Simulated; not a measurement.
# Sb: a surface, (100), 5 layers

Computed with an electronic-structure code (DFT, PBEsol, PAW with the program's default frozen-core files, scalar-relativistic, unless a step's input says otherwise).

## Step 1: The starting structure

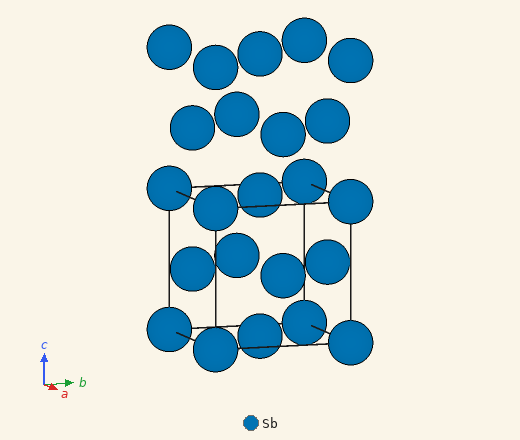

Start, viewed slightly off an axis; antimony blue. 1×1×2 cells are drawn. Atoms on the faces are drawn again on the opposite ones. The cell drawn here is the conventional one, which holds 4 of the cells typed in the input.

As a file:

```cif
data_structure
_symmetry_space_group_name_H-M 'Fm-3m'
_symmetry_Int_Tables_number 225
_cell_length_a 4.8203
_cell_length_b 4.8203
_cell_length_c 4.8203
_cell_angle_alpha 90.000
_cell_angle_beta 90.000
_cell_angle_gamma 90.000
_cell_volume 112.00
loop_
_atom_site_label
_atom_site_type_symbol
_atom_site_symmetry_multiplicity
_atom_site_Wyckoff_symbol
_atom_site_fract_x
_atom_site_fract_y
_atom_site_fract_z
_atom_site_occupancy
Sb1 Sb 4 a 0.00000 0.00000 0.00000 1
```

The file gives the conventional cell by its symmetry; the runs use the cell typed in the input.

## Step 2: Bulk cell relaxed, PAW

File input.yaml:

```yaml
crystal:
  lattice:
    - [0.0, 2.4101422642, 2.4101422642]
    - [2.4101422642, 0.0, 2.4101422642]
    - [2.4101422642, 2.4101422642, 0.0]
  atoms:
    - { symbol: Sb, position: [0.0, 0.0, 0.0] }
kpoints:
  mp_grid: { grid: [16, 16, 16] }
scf:
  occupations: { method: fermi_dirac, width: 0.1 }
hamiltonian:
  xc: pbesol
  pseudopotentials: { kind: paw }
output:
  forces: true
  stress: true
relax:
  f_tol: 0.005
  max_steps: 40
  cell: {}
```

Launch:

```bash
$ dft run input.yaml --threads 2 --pin off --max-ram 5120MiB --backend cpu --events-out ev --progress --plain --runs-dir out
```

Q: Estimate wall time and peak memory on 2 threads of Arm Neoverse V2, shared host.

About 4 s, with a peak of 0.33 GiB.
